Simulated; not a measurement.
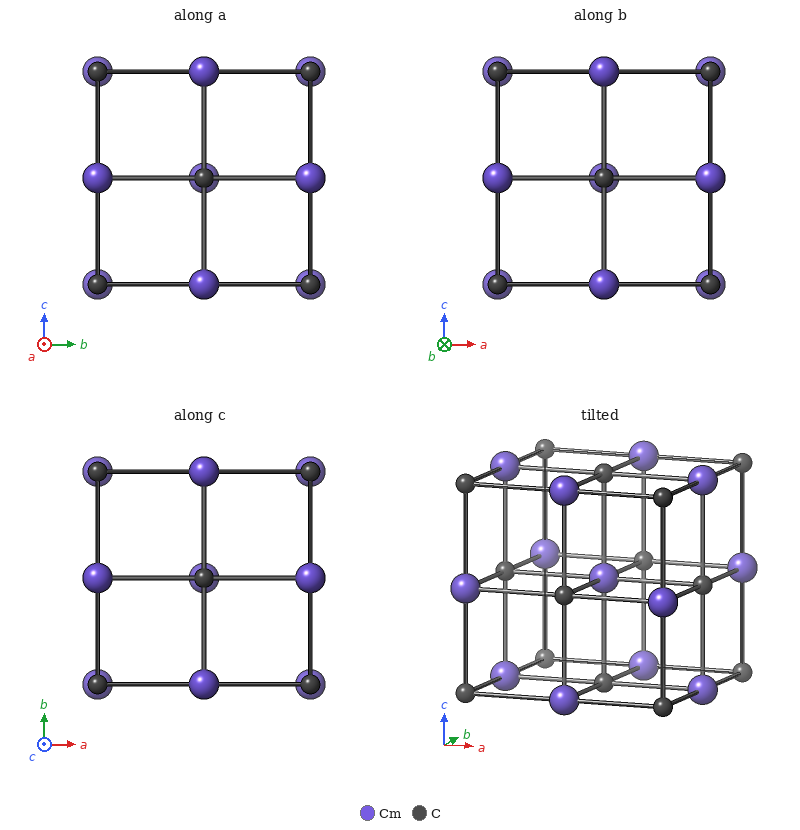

An orthographic ball-and-stick view of the structure, along the a axis, along the b axis, along the c axis and slightly off an axis. One conventional unit cell is outlined, and atoms on its boundary appear in each equivalent place.

Lattice parameters: a = 5.111 Å, b = 5.111 Å, c = 5.111 Å, α = 90.00°, β = 90.00°, γ = 90.00°. Put a along x and b in the xy plane.

From the views, write a POSCAR file.

```
Cm C
1.0
     5.111    0.000    0.000
     0.000    5.111    0.000
     0.000    0.000    5.111
Cm C
4 4
Direct
  0.5000 0.0000 0.0000
  0.5000 0.5000 0.5000
  0.0000 0.0000 0.5000
  0.0000 0.5000 0.0000
  0.0000 0.0000 0.0000
  0.0000 0.5000 0.5000
  0.5000 0.0000 0.5000
  0.5000 0.5000 0.0000
```

The structure comes from a structure type filled with these elements by a generator (whether the compound takes this form wasn't checked). Earlier steps of the study may have refined or changed the cell and positions. A calculation with the program used it as input.

The PBE single point behind this (2 atoms in its input) took 1.9 s of wall time on 2 threads of Arm Neoverse V1, with a peak memory of 0.33 GiB. The host was shared with other jobs. The program was a development build.
